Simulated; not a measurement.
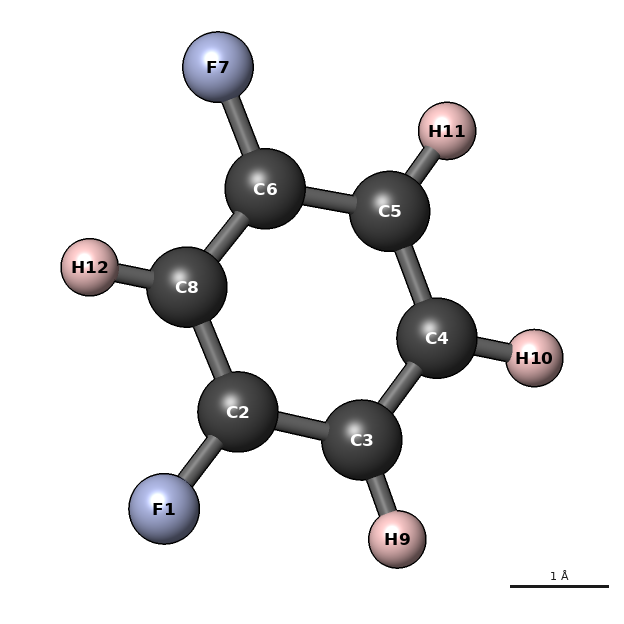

Source: calculation with the program.

The atoms are numbered. Charge +1, doublet. Geometry: the geometry of the neutral molecule.

List the bonds and their lengths.

```csv
bond,length (Å)
F1–C2,1.336
C2–C3,1.382
C2–C8,1.381
C3–C4,1.387
C3–H9,1.082
C4–C5,1.387
C4–H10,1.083
C5–C6,1.382
C5–H11,1.082
C6–F7,1.336
C6–C8,1.381
C8–H12,1.082
```

The PBE-D4/def2-TZVPP run behind this (12 atoms in its input) needed 5.5 s on one NVIDIA H100 GPU, with 2 threads of AMD EPYC 7R13. The host and GPU were shared, so the time is rough. The program was a development build.
